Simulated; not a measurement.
**Single-point calculation, with input and output: Ag6Sb (charge +1)**

System: Ag6Sb, charge +1.
Method: RKS BLYP-d3bj/def2-mTZVPP.

The geometry comes from this level: r2SCAN-D4/def2-SVP.

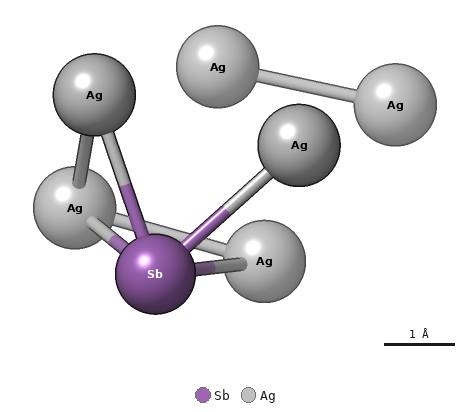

Fig. 1: The input geometry (ball-and-stick view, seen at a tilt). Sticks mark near contacts.

### Input
```yaml
crystal:
  periodic: [false, false, false]
  atoms:
    - {symbol: Sb, position_ang: [-0.624976, -0.411228, 2.092102]}
    - {symbol: Ag, position_ang: [-2.246648, -0.703341, -0.056736]}
    - {symbol: Ag, position_ang: [-0.011055, -2.207841, 0.208894]}
    - {symbol: Ag, position_ang: [0.087656, -0.087188, -1.732106]}
    - {symbol: Ag, position_ang: [-0.543150, 1.746156, 0.377411]}
    - {symbol: Ag, position_ang: [1.642722, 1.984762, -1.508574]}
    - {symbol: Ag, position_ang: [1.728199, -0.022958, 0.613291]}
basis:
  gaussian: {orbitals: def2-mTZVPP}
total_charge: 1
hamiltonian: {xc: {name: BLYP}, dispersion: d3bj, pseudopotentials: {relativity: none}}
charge: 1
output: {forces: true}
```

Command:
```bash
dft run in.yaml --threads 4 --pin off --events-out ev --progress --plain --max-ram 4787MiB
```

### Log
```
Error: YAML parse error: error: line 15 column 1: unknown field `charge`, expected one of crystal, accuracy, basis, kpoints, hamiltonian, magnetization, projection, total_charge, correlation, batch, efield, external_charges, scf, relax, neb, saddle, md, ramp, phonons, dielectric, real_time, elastic, magnetic_configurations, gw, evaluate, workflow, output, checkpoint, execution
  --> <input>:15:1
   |
13 | total_charge: 1
14 | hamiltonian: {xc: {name: BLYP}, dispersion: d3bj, pseudopotential…
15 | charge: 1
   | ^ unknown field `charge`, expected one of crystal, accuracy, basis, kpoints, hamiltonian, magnetization, projection, total_charge, correlation, batch, efield, external_charges, scf, relax, neb, saddle, md, ramp, phonons, dielectric, real_time, elastic, magnetic_configurations, gw, evaluate, workflow, output, checkpoint, execution
16 | output: {forces: true}
   |
```

### Outcome

```tsv
quantity	value
outcome	refused by the program
hardware	4 threads of Intel Xeon, 31 GiB of memory available, shared host
```

### Diagnosis

The input was spoiled on purpose: key. The program refused the input: “YAML parse error: error: line 15 column 1: unknown field `charge`, expected one of crystal, accuracy, basis, kpoints, hamiltonian, magnetization, projection, total_charge, correlation, batch, efield, external_charges, scf, relax, neb, saddle, md, ramp, phonons, dielectric, real_time, elastic, magnetic_configurations, …”

Run time: the run behind this (7 atoms in its input) lasted 0.05 s of wall time on 4 threads of Intel Xeon 6975P-C. The machine was shared with other jobs. The program was a development build.
